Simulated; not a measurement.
# HfN/ZnO/HfN, plane by plane

A film of ZnO between HfN on both sides, with empty space beyond the electrodes. The atoms were relaxed with PBE.

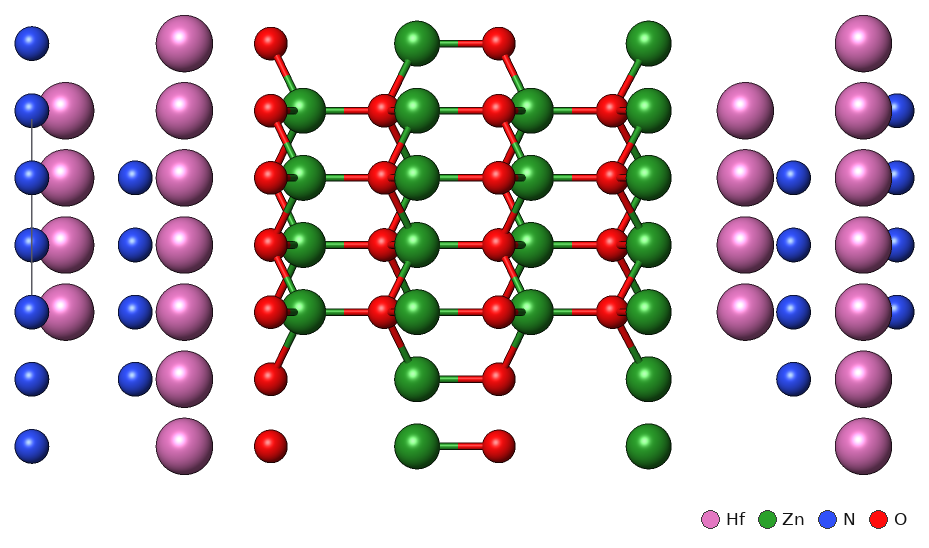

ZnO has the wurtzite structure here. Left to right the picture shows four planes of HfN, eight planes that each hold Zn or O, and four planes of HfN. From its first to its last plane the ZnO film measures 9.01 Å. Next to it the electrodes' nearest planes stand 2.06 Å away on the left and 2.31 Å on the right. To share one net in the plane, the materials are stretched (+) or compressed (−) along the interface: ZnO by −2.6 %.

| plane | atoms | distance to the next (Å) |
| --- | --- | --- |
| 1 | 1 N | 0.80 |
| 2 | 1 Hf | 1.66 |
| 3 | 1 N | 1.17 |
| 4 | 1 Hf | 2.06 |
| 5 | 1 O | 0.77 |
| 6 | 1 Zn | 1.94 |
| 7 | 1 O | 0.78 |
| 8 | 1 Zn | 1.95 |
| 9 | 1 O | 0.77 |
| 10 | 1 Zn | 1.95 |
| 11 | 1 O | 0.86 |
| 12 | 1 Zn | 2.31 |
| 13 | 1 Hf | 1.15 |
| 14 | 1 N | 1.67 |
| 15 | 1 Hf | 0.80 |
| 16 | 1 N |  |

Cost of the run (relaxation of atoms, PBE, HfZnNO, 16 atoms, k-mesh 8×8×1, cutoff 420 eV): 45 s of wall time on 4 threads of Intel Xeon Platinum 8375C at 2.90GHz (Ice Lake), shared host.
